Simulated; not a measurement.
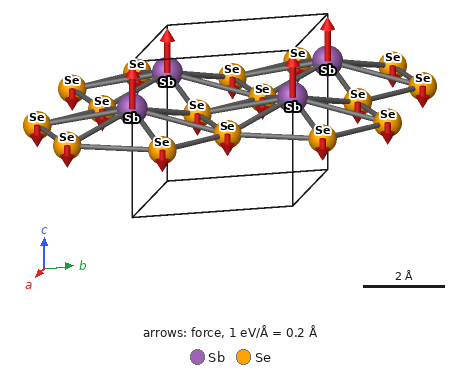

Starting geometry of crystalline SbSe$_{2}$ (a generated structure, set up in P6mm) (coarse preliminary run) with the computed forces as red arrows. The picture is a ball-and-stick view of the cell of the calculation, seen slightly off an axis.

Level of theory: DFT PBE, scalar-relativistic, plane waves, PAW.

Input file:
```yaml
crystal:
  lattice:
    - [4.16717251, 0.0, 0.0]
    - [-2.08358626, 3.60887726, 0.0]
    - [0.0, 0.0, 3.95236364]
  atoms:
    - { symbol: Sb, position: [0.0, 0.0, 0.69740558] }
    - { symbol: Se, position: [0.33333333, 0.66666667, 0.56269587] }
    - { symbol: Se, position: [0.66666667, 0.33333333, 0.56269587] }
basis:
  ecutwfc: 420
kpoints:
  mp_grid: { grid: [6, 6, 4] }
hamiltonian:
  xc: pbe
scf:
  occupations: { method: gaussian, width: 0.1 }
  lower_state_search: "off"
output:
  forces: true
  stress: true
  eigenvalues: true
relax:
  adjacent_minimum: "off"
  f_tol: 0.04
  max_steps: 70
  cell: { stress_tol: 0.4 }
```

Command:
```bash
dft run input.yaml --threads 1 --pin off --max-ram 2560MiB --backend cpu --events-out ev --progress --plain --runs-dir out
```

What follows when this structure is relaxed?

Answer. It isn't relaxed: the largest force vector, on Sb1, is 5.61 eV/Å. The atoms end up moving mostly along the starting forces (cosine between the two patterns 1.00). The energy falls by 1886 meV per atom in 9 accepted moves (11 points after the start). The largest force component goes from 5.6 to 0.0016 eV/Å. Pressure: 65.60 GPa at the start and 0.09 GPa at the end. The SCF was repeated twice at an unchanged geometry on a basis and grid sized afresh for the cell, which shifted the energy by 9.3 meV per atom at most. The atom that moves furthest relative to the cell is Sb1 (0.33 Å along +c). By element the largest moves are Sb 0.33 Å, Se 0.16 Å. Cell: a = b 4.167 → 4.898 Å (+17.5 %), c 3.952 → 3.732 Å (−5.6 %). Volume +30.5 %. Among the contacts that change: Sb1–Se2 2.464 → 2.996 Å, Se2–Se3 2.406 → 2.828 Å. Among the angles between lasting bonds that change: Se2–Sb1–Se3 155.0° → 141.4°, Sb1–Se3–Se2 167.5° → 160.7°, Sb1–Se3–Sb1 115.5° → 109.6°. The space group stays P6mm (No. 183).

Limits of the set-up: the k-point mesh may be coarse for a cell with partly filled bands.

The PBE cell relaxation behind this (3 atoms in its input) needed 61 s of wall time on one thread of Arm Neoverse V1, with a peak memory of 0.34 GiB. The host was shared, so the time is rough. The program was a development build.
